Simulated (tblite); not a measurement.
## Run report: C₄H₉Ge, geometry relaxation (part 1 of 4)

System: C₄H₉Ge, multiplicity 2.
Method: GFN2-xTB geometry optimisation, gas phase (tblite 0.8.0).

It belongs to a series of runs on one base structure; here: H removed from Ge.

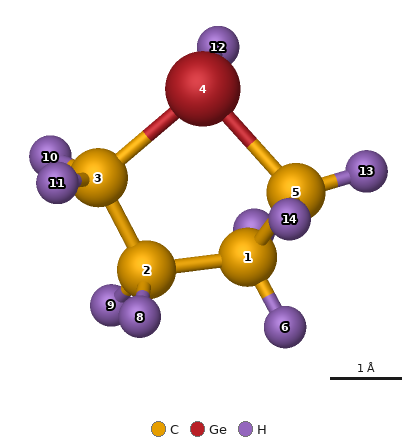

*The structure as given in the input (ball-and-stick view, seen at a tilt; atoms are numbered from 1 in the order of the input). Sticks mark near contacts.*

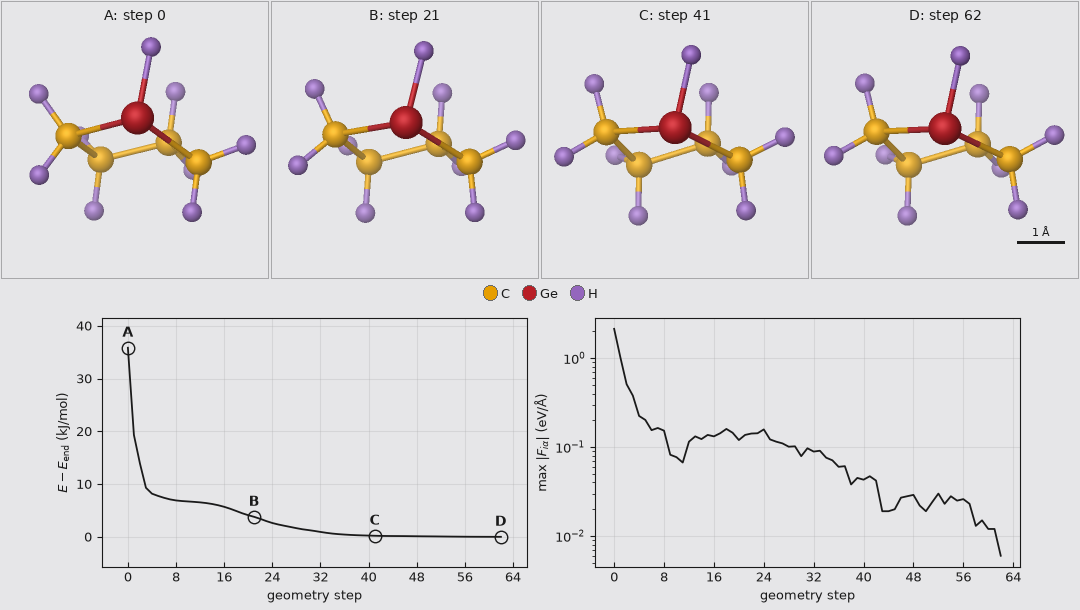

*Frames of the relaxation (ball-and-stick view, seen at a tilt) above the curves, on which the letters mark them (steps are counted from 0).*

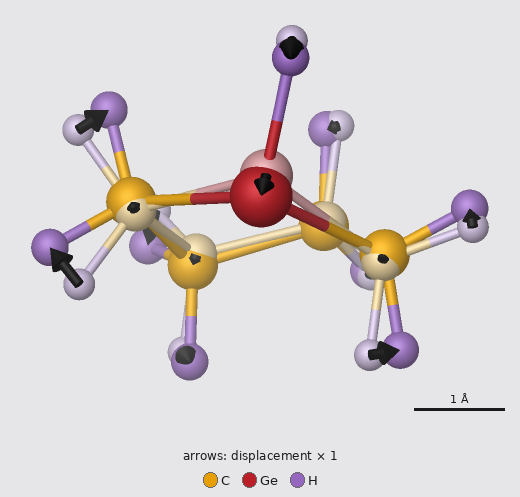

*Start (faint) and end (solid) with the displacements as black arrows, at true length (ball-and-stick view, seen at a tilt). The two geometries are laid on each other by the best rigid fit.*

The atom that moves furthest after the best rigid fit is H11 (0.56 Å). By element the largest moves are H 0.56 Å, Ge 0.27 Å, C 0.12 Å. Distances before and after: C3–Ge4 1.951 → 2.042 Å, Ge4–C5 1.977 → 2.033 Å, C1–C2 1.489 → 1.531 Å, Ge4–H12 1.551 → 1.588 Å. Among the angles that change: H13–C5–H14 115.8° → 108.5°, C1–C5–Ge4 95.2° → 101.4°, Ge4–C5–H14 106.3° → 111.6°. The energy falls by 35.8 kJ/mol in 62 geometry steps. The largest force component goes from 2.1 to 0.006 eV/Å. (Atoms are counted from 1 in the order of the input.)

These pictures come from the run below.

## Input
```
{"job": {"kind": "relax", "xc": "GFN2-xTB", "basis": "xTB"}, "charge": 0, "multiplicity": 2}
C     -0.272600    -0.978700    -0.321200
C     -1.074200     0.144000     0.239500
C     -0.332600     1.432600     0.190000
Ge     1.521100     0.884400    -0.071200
C      1.095700    -1.003600     0.330200
H     -0.763700    -1.953700    -0.059900
H     -0.192800    -0.905600    -1.427500
H     -1.415200    -0.083200     1.266600
H     -1.972900     0.244300    -0.396300
H     -0.680900     2.116600    -0.616800
H     -0.441500     1.931000     1.183500
H      1.724500     0.944000    -1.607600
H      1.783000    -1.696300    -0.143200
H      1.021300    -1.076200     1.411700
```

The first line tells a small driver script what to run in tblite; the rest is the geometry in Å.

Launched with:
```bash
OMP_NUM_THREADS=1 python <driver script> task.json out
```

## Output
```
step      E/eV     max force
  0    -408.55371    2.152
  1    -408.72496    1.209
  2    -408.78084    0.676
  3    -408.82872    0.414
  4    -408.84030    0.228
  5    -408.84466    0.220
  6    -408.84841    0.180
  7    -408.85152    0.217
  8    -408.85359    0.164
  9    -408.85478    0.084
 10    -408.85559    0.080
 11    -408.85641    0.084
 12    -408.85738    0.121
 13    -408.85871    0.135
 14    -408.86055    0.134
 15    -408.86299    0.152
 16    -408.86609    0.133
 17    -408.86989    0.157
 18    -408.87427    0.184
 19    -408.87876    0.188
 20    -408.88258    0.161
 21    -408.88586    0.137
 22    -408.88974    0.161
 23    -408.89410    0.156
 24    -408.89789    0.160
 25    -408.90083    0.126
 26    -408.90330    0.121
 27    -408.90565    0.150
 28    -408.90802    0.117
 29    -408.91019    0.112
 30    -408.91179    0.115
 31    -408.91350    0.106
 32    -408.91543    0.103
 33    -408.91721    0.117
 34    -408.91870    0.083
 35    -408.91978    0.081
 36    -408.92060    0.065
 37    -408.92130    0.075
 38    -408.92185    0.055
 39    -408.92226    0.051
 40    -408.92260    0.046
 41    -408.92294    0.065
 42    -408.92323    0.055
 43    -408.92340    0.024
 44    -408.92348    0.021
 45    -408.92355    0.024
 46    -408.92364    0.035
 47    -408.92377    0.036
 48    -408.92392    0.033
 49    -408.92404    0.026
 50    -408.92414    0.022
 51    -408.92424    0.031
 52    -408.92437    0.036
 53    -408.92450    0.031
 54    -408.92462    0.033
 55    -408.92472    0.027
 56    -408.92482    0.033
 57    -408.92490    0.027
 58    -408.92495    0.015
 59    -408.92499    0.015
 60    -408.92502    0.016
 61    -408.92505    0.015
 62    -408.92506    0.007
```

## Trajectory as extended XYZ (Å, eV, eV/Å), 56 of the 63 frames kept, from step=0 to step=62
```
14
Properties=species:S:1:pos:R:3:forces:R:3 step=0 energy=-408.55371
C    -0.2726   -0.9787   -0.3212    0.2620  -2.1360   0.0150
C    -1.0742    0.1440    0.2395   -1.9770  -0.0250  -0.1720
C    -0.3326    1.4326    0.1900   -0.4090   1.7210   0.6390
Ge    1.5211    0.8844   -0.0712    1.7270   0.7960   0.0630
C     1.0957   -1.0036    0.3302   -0.0060   0.3500  -0.4580
H    -0.7637   -1.9537   -0.0599    0.0690   0.5540  -0.4920
H    -0.1928   -0.9056   -1.4275    0.0010  -0.0350   0.6050
H    -1.4152   -0.0832    1.2666    0.2080  -0.0090  -0.3860
H    -1.9729    0.2443   -0.3963   -0.0440  -0.1190   0.3960
H    -0.6809    2.1166   -0.6168    0.1780  -0.3760   0.6750
H    -0.4415    1.9310    1.1835   -0.0160   0.1040  -0.8480
H     1.7245    0.9440   -1.6076   -0.0030  -0.0850  -0.3270
H     1.7830   -1.6963   -0.1432   -0.0660  -0.2030   0.3580
H     1.0213   -1.0762    1.4117    0.0750  -0.5350  -0.0690
14
Properties=species:S:1:pos:R:3:forces:R:3 step=1 energy=-408.72496
C    -0.2689   -1.0093   -0.3210   -0.0530  -0.2520   0.1060
C    -1.1024    0.1436    0.2371   -0.0680  -0.0170  -0.1640
C    -0.3384    1.4572    0.1992   -0.2250   0.0850   0.1970
Ge    1.5457    0.8958   -0.0703    1.0200   0.6400   0.1080
C     1.0956   -0.9986    0.3237    0.0570   0.2280  -0.1460
H    -0.7627   -1.9458   -0.0670   -0.2030  -0.2030  -0.2620
H    -0.1927   -0.9061   -1.4189    0.0200  -0.1320   0.4160
H    -1.4122   -0.0833    1.2610    0.0170  -0.0500  -0.1220
H    -1.9735    0.2426   -0.3907   -0.5870  -0.0580  -0.0300
H    -0.6784    2.1112   -0.6071    0.0290   0.0130   0.2940
H    -0.4417    1.9325    1.1714   -0.1120   0.4340  -0.1630
H     1.7245    0.9428   -1.6123    0.0190  -0.0640  -0.3100
H     1.7820   -1.6992   -0.1381   -0.0060  -0.1780   0.3020
H     1.0223   -1.0838    1.4108    0.0930  -0.4450  -0.2250
14
Properties=species:S:1:pos:R:3:forces:R:3 step=2 energy=-408.78084
C    -0.2692   -1.0198   -0.3189   -0.0470   0.2890   0.1250
C    -1.1091    0.1432    0.2335    0.1700  -0.0020  -0.1210
C    -0.3438    1.4635    0.2046    0.0300  -0.3400   0.0080
Ge    1.5697    0.9101   -0.0680    0.5090   0.4330   0.0990
C     1.0966   -0.9934    0.3197    0.1010   0.1440  -0.0340
H    -0.7663   -1.9482   -0.0733   -0.2440  -0.3740  -0.1500
H    -0.1924   -0.9087   -1.4094    0.0330  -0.1410   0.2050
H    -1.4113   -0.0843    1.2577   -0.0260  -0.0540  -0.0690
H    -1.9847    0.2412   -0.3901   -0.4940  -0.0560  -0.0300
H    -0.6773    2.1104   -0.5997   -0.0240   0.1430   0.1020
H    -0.4439    1.9410    1.1660   -0.1500   0.4850   0.1030
H     1.7249    0.9414   -1.6191    0.0440  -0.0420  -0.2570
H     1.7817   -1.7032   -0.1314    0.0030  -0.1310   0.2350
H     1.0243   -1.0937    1.4063    0.0930  -0.3530  -0.2160
14
Properties=species:S:1:pos:R:3:forces:R:3 step=3 energy=-408.82872
C    -0.2697   -1.0250   -0.3142   -0.1020   0.3790   0.1310
C    -1.1151    0.1429    0.2275    0.1720   0.0160  -0.0270
C    -0.3472    1.4634    0.2101    0.1940  -0.3260  -0.0310
Ge    1.6033    0.9329   -0.0638   -0.0750   0.0990   0.0300
C     1.1001   -0.9852    0.3149    0.1290   0.0350   0.0760
H    -0.7750   -1.9581   -0.0827   -0.1030  -0.2210  -0.0690
H    -0.1912   -0.9142   -1.3963    0.0500  -0.1060  -0.0760
H    -1.4108   -0.0864    1.2525   -0.0590  -0.0470  -0.0260
H    -2.0049    0.2384   -0.3892   -0.2180  -0.0560   0.0480
H    -0.6768    2.1127   -0.5904   -0.0180   0.1640  -0.0320
H    -0.4494    1.9598    1.1630   -0.1460   0.3390   0.1270
H     1.7263    0.9391   -1.6312    0.0810  -0.0060  -0.1440
H     1.7814   -1.7098   -0.1198    0.0100  -0.0620   0.1110
H     1.0283   -1.1110    1.3975    0.0880  -0.2070  -0.1180
14
Properties=species:S:1:pos:R:3:forces:R:3 step=5 energy=-408.84466
C    -0.2727   -1.0199   -0.3090    0.0130   0.0180  -0.0350
C    -1.1165    0.1436    0.2250   -0.0130   0.0400   0.0420
C    -0.3428    1.4589    0.2130    0.0360   0.0780   0.0180
Ge    1.6141    0.9449   -0.0618   -0.2020  -0.0780  -0.0410
C     1.1054   -0.9805    0.3149    0.0020  -0.0200   0.0190
H    -0.7802   -1.9663   -0.0900    0.0500   0.0500  -0.0380
H    -0.1888   -0.9203   -1.3932    0.0360  -0.0480  -0.0530
H    -1.4128   -0.0890    1.2490   -0.0510  -0.0250   0.0120
H    -2.0192    0.2349   -0.3852   -0.0030  -0.0270   0.1050
H    -0.6759    2.1180   -0.5859    0.0530   0.0280   0.0190
H    -0.4571    1.9785    1.1626   -0.0870   0.1060  -0.0570
H     1.7305    0.9381   -1.6414    0.0840   0.0140  -0.0390
H     1.7817   -1.7149   -0.1112    0.0100  -0.0220   0.0100
H     1.0336   -1.1264    1.3910    0.0720  -0.1120   0.0380
14
Properties=species:S:1:pos:R:3:forces:R:3 step=6 energy=-408.84841
C    -0.2734   -1.0170   -0.3087    0.0520  -0.1030  -0.0600
C    -1.1164    0.1450    0.2258   -0.0490   0.0290   0.0370
C    -0.3400    1.4593    0.2139   -0.0840   0.1550   0.0370
Ge    1.6095    0.9450   -0.0626   -0.1080  -0.0800  -0.0510
C     1.1070   -0.9801    0.3159   -0.0420  -0.0460  -0.0070
H    -0.7800   -1.9671   -0.0927    0.0690   0.1070  -0.0290
H    -0.1870   -0.9233   -1.3946    0.0280  -0.0150  -0.0100
H    -1.4149   -0.0904    1.2486   -0.0270  -0.0120   0.0260
H    -2.0227    0.2332   -0.3811    0.0290  -0.0030   0.0940
H    -0.6743    2.1203   -0.5846    0.0610  -0.0050   0.0180
H    -0.4617    1.9863    1.1613   -0.0550   0.0460  -0.0920
H     1.7341    0.9383   -1.6449    0.0670   0.0140  -0.0050
H     1.7821   -1.7168   -0.1090    0.0040  -0.0050  -0.0170
H     1.0371   -1.1333    1.3906    0.0540  -0.0810   0.0590
14
Properties=species:S:1:pos:R:3:forces:R:3 step=7 energy=-408.85152
C    -0.2731   -1.0153   -0.3094    0.0580  -0.1270  -0.0470
C    -1.1165    0.1467    0.2272   -0.0480   0.0000   0.0260
C    -0.3391    1.4617    0.2152   -0.1640   0.1380   0.0350
Ge    1.6028    0.9433   -0.0642    0.0060  -0.0560  -0.0390
C     1.1076   -0.9808    0.3169   -0.0530  -0.0670  -0.0130
H    -0.7786   -1.9661   -0.0955    0.0510   0.1010  -0.0130
H    -0.1849   -0.9262   -1.3964    0.0220   0.0180   0.0180
H    -1.4174   -0.0919    1.2489    0.0060   0.0000   0.0340
H    -2.0252    0.2317   -0.3759    0.0330   0.0180   0.0640
H    -0.6717    2.1226   -0.5835    0.0460  -0.0100  -0.0140
H    -0.4668    1.9942    1.1588   -0.0320   0.0180  -0.0770
H     1.7386    0.9388   -1.6480    0.0450   0.0090   0.0200
H     1.7825   -1.7184   -0.1075    0.0000   0.0070  -0.0410
H     1.0412   -1.1409    1.3912    0.0300  -0.0500   0.0480
14
Properties=species:S:1:pos:R:3:forces:R:3 step=8 energy=-408.85359
C    -0.2721   -1.0152   -0.3105    0.0340  -0.0670  -0.0130
C    -1.1168    0.1478    0.2287   -0.0240  -0.0240   0.0160
C    -0.3412    1.4649    0.2165   -0.1530   0.0580   0.0100
Ge    1.5978    0.9410   -0.0660    0.0690  -0.0230  -0.0080
C     1.1073   -0.9827    0.3176   -0.0320  -0.0650  -0.0030
H    -0.7770   -1.9641   -0.0976    0.0110   0.0470   0.0020
H    -0.1830   -0.9279   -1.3976    0.0200   0.0380   0.0230
H    -1.4190   -0.0930    1.2498    0.0330   0.0050   0.0350
H    -2.0267    0.2310   -0.3711    0.0150   0.0250   0.0290
H    -0.6692    2.1244   -0.5834    0.0160   0.0020  -0.0560
H    -0.4712    2.0006    1.1561   -0.0250   0.0200  -0.0290
H     1.7427    0.9394   -1.6499    0.0250   0.0020   0.0280
H     1.7829   -1.7195   -0.1072    0.0010   0.0090  -0.0560
H     1.0447   -1.1472    1.3924    0.0090  -0.0280   0.0210
14
Properties=species:S:1:pos:R:3:forces:R:3 step=9 energy=-408.85478
C    -0.2710   -1.0159   -0.3112    0.0020   0.0050   0.0150
C    -1.1171    0.1479    0.2299    0.0000  -0.0260   0.0110
C    -0.3449    1.4673    0.2172   -0.0820  -0.0110  -0.0170
Ge    1.5961    0.9393   -0.0671    0.0670  -0.0010   0.0260
C     1.1067   -0.9850    0.3181    0.0000  -0.0440   0.0070
H    -0.7760   -1.9624   -0.0987   -0.0230  -0.0070   0.0100
H    -0.1814   -0.9283   -1.3979    0.0200   0.0450   0.0170
H    -1.4193   -0.0935    1.2509    0.0460   0.0040   0.0330
H    -2.0273    0.2311   -0.3678   -0.0060   0.0190   0.0050
H    -0.6675    2.1257   -0.5845   -0.0090   0.0080  -0.0780
H    -0.4743    2.0049    1.1543   -0.0290   0.0280   0.0070
H     1.7455    0.9397   -1.6505    0.0150  -0.0040   0.0260
H     1.7831   -1.7199   -0.1081    0.0040   0.0030  -0.0620
H     1.0469   -1.1514    1.3933   -0.0030  -0.0190   0.0000
14
Properties=species:S:1:pos:R:3:forces:R:3 step=10 energy=-408.85559
C    -0.2703   -1.0163   -0.3114   -0.0210   0.0440   0.0280
C    -1.1175    0.1475    0.2309    0.0120  -0.0120   0.0100
C    -0.3488    1.4688    0.2174   -0.0040  -0.0380  -0.0330
Ge    1.5964    0.9383   -0.0672    0.0320   0.0100   0.0510
C     1.1063   -0.9872    0.3184    0.0220  -0.0160   0.0090
H    -0.7758   -1.9614   -0.0992   -0.0400  -0.0360   0.0110
H    -0.1801   -0.9276   -1.3977    0.0180   0.0450   0.0110
H    -1.4186   -0.0938    1.2523    0.0490   0.0010   0.0300
H    -2.0279    0.2314   -0.3656   -0.0190   0.0050  -0.0050
H    -0.6667    2.1265   -0.5867   -0.0230  -0.0020  -0.0770
H    -0.4768    2.0081    1.1532   -0.0340   0.0260   0.0130
H     1.7476    0.9398   -1.6504    0.0110  -0.0080   0.0220
H     1.7833   -1.7202   -0.1099    0.0040  -0.0020  -0.0590
H     1.0482   -1.1544    1.3939   -0.0070  -0.0180  -0.0120
14
Properties=species:S:1:pos:R:3:forces:R:3 step=11 energy=-408.85641
C    -0.2699   -1.0164   -0.3111   -0.0320   0.0530   0.0300
C    -1.1180    0.1470    0.2320    0.0150   0.0100   0.0090
C    -0.3528    1.4699    0.2170    0.0660  -0.0350  -0.0380
Ge    1.5976    0.9376   -0.0662   -0.0120   0.0160   0.0670
C     1.1064   -0.9896    0.3188    0.0310   0.0130   0.0030
H    -0.7764   -1.9610   -0.0996   -0.0420  -0.0400   0.0060
H    -0.1784   -0.9259   -1.3972    0.0120   0.0410   0.0110
H    -1.4168   -0.0940    1.2542    0.0460   0.0000   0.0240
H    -2.0288    0.2318   -0.3635   -0.0240  -0.0120  -0.0040
H    -0.6662    2.1271   -0.5902   -0.0270  -0.0250  -0.0570
H    -0.4800    2.0117    1.1521   -0.0360   0.0130  -0.0050
H     1.7499    0.9398   -1.6499    0.0100  -0.0100   0.0230
H     1.7836   -1.7205   -0.1128    0.0000  -0.0040  -0.0510
H     1.0493   -1.1579    1.3943   -0.0060  -0.0210  -0.0200
14
Properties=species:S:1:pos:R:3:forces:R:3 step=12 energy=-408.85738
C    -0.2699   -1.0160   -0.3102   -0.0300   0.0360   0.0230
C    -1.1185    0.1466    0.2336    0.0130   0.0330   0.0070
C    -0.3565    1.4711    0.2159    0.1150  -0.0140  -0.0340
Ge    1.5988    0.9371   -0.0638   -0.0530   0.0190   0.0700
C     1.1069   -0.9923    0.3193    0.0240   0.0370  -0.0080
H    -0.7779   -1.9609   -0.1001   -0.0310  -0.0220  -0.0040
H    -0.1761   -0.9231   -1.3961    0.0000   0.0340   0.0160
H    -1.4138   -0.0942    1.2570    0.0400   0.0040   0.0140
H    -2.0303    0.2321   -0.3609   -0.0200  -0.0290   0.0080
H    -0.6661    2.1271   -0.5955   -0.0240  -0.0570  -0.0240
H    -0.4846    2.0162    1.1503   -0.0340  -0.0060  -0.0400
H     1.7529    0.9395   -1.6487    0.0090  -0.0110   0.0320
H     1.7839   -1.7210   -0.1173   -0.0100   0.0020  -0.0350
H     1.0507   -1.1626    1.3944    0.0000  -0.0270  -0.0240
14
Properties=species:S:1:pos:R:3:forces:R:3 step=14 energy=-408.86055
C    -0.2714   -1.0134   -0.3064    0.0060  -0.0330  -0.0170
C    -1.1192    0.1478    0.2394    0.0100   0.0440   0.0020
C    -0.3622    1.4752    0.2103    0.1060   0.0270  -0.0050
Ge    1.5990    0.9362   -0.0514   -0.0770   0.0190   0.0270
C     1.1092   -0.9990    0.3199   -0.0330   0.0580  -0.0340
H    -0.7839   -1.9608   -0.1023    0.0200   0.0600  -0.0350
H    -0.1690   -0.9115   -1.3912   -0.0450   0.0080   0.0240
H    -1.4008   -0.0943    1.2673    0.0160   0.0350  -0.0190
H    -2.0362    0.2308   -0.3506    0.0130  -0.0530   0.0580
H    -0.6669    2.1224   -0.6140    0.0060  -0.1230   0.0530
H    -0.5023    2.0306    1.1401   -0.0050  -0.0380  -0.1220
H     1.7638    0.9380   -1.6416    0.0060  -0.0060   0.0790
H     1.7837   -1.7217   -0.1348   -0.0460   0.0410   0.0210
H     1.0555   -1.1807    1.3932    0.0220  -0.0390  -0.0340
14
Properties=species:S:1:pos:R:3:forces:R:3 step=15 energy=-408.86299
C    -0.2727   -1.0112   -0.3036    0.0280  -0.0550  -0.0400
C    -1.1189    0.1498    0.2440    0.0140   0.0140  -0.0010
C    -0.3633    1.4780    0.2054    0.0330   0.0190   0.0140
Ge    1.5967    0.9360   -0.0407   -0.0390   0.0170  -0.0130
C     1.1103   -1.0028    0.3197   -0.0660   0.0500  -0.0350
H    -0.7884   -1.9595   -0.1046    0.0460   0.0970  -0.0470
H    -0.1647   -0.9019   -1.3870   -0.0740  -0.0110   0.0110
H    -1.3901   -0.0934    1.2749    0.0010   0.0590  -0.0320
H    -2.0403    0.2284   -0.3414    0.0330  -0.0520   0.0860
H    -0.6676    2.1155   -0.6277    0.0280  -0.1320   0.0690
H    -0.5161    2.0406    1.1294    0.0210  -0.0320  -0.1370
H     1.7724    0.9366   -1.6336    0.0030   0.0020   0.1110
H     1.7823   -1.7211   -0.1482   -0.0600   0.0670   0.0540
H     1.0597   -1.1955    1.3912    0.0330  -0.0420  -0.0370
14
Properties=species:S:1:pos:R:3:forces:R:3 step=16 energy=-408.86609
C    -0.2741   -1.0086   -0.3008    0.0390  -0.0490  -0.0570
C    -1.1177    0.1522    0.2497    0.0170  -0.0340  -0.0010
C    -0.3633    1.4808    0.1992   -0.0640  -0.0140   0.0260
Ge    1.5930    0.9359   -0.0277    0.0290   0.0110  -0.0490
C     1.1106   -1.0062    0.3190   -0.0790   0.0330  -0.0230
H    -0.7931   -1.9566   -0.1081    0.0590   0.1030  -0.0520
H    -0.1611   -0.8903   -1.3820   -0.0990  -0.0280  -0.0230
H    -1.3769   -0.0909    1.2837   -0.0130   0.0770  -0.0300
H    -2.0445    0.2245   -0.3287    0.0420  -0.0390   0.1020
H    -0.6683    2.1044   -0.6434    0.0460  -0.1130   0.0520
H    -0.5323    2.0518    1.1143    0.0480  -0.0060  -0.1150
H     1.7825    0.9350   -1.6214   -0.0010   0.0120   0.1320
H     1.7794   -1.7189   -0.1636   -0.0590   0.0850   0.0760
H     1.0651   -1.2138    1.3879    0.0340  -0.0390  -0.0380
```

The GFN2-xTB geometry optimisation behind this (14 atoms in its input) took 0.28 s on one thread of Arm Neoverse V1, with a peak memory of 0.18 GiB. The host was shared, so the time is rough.
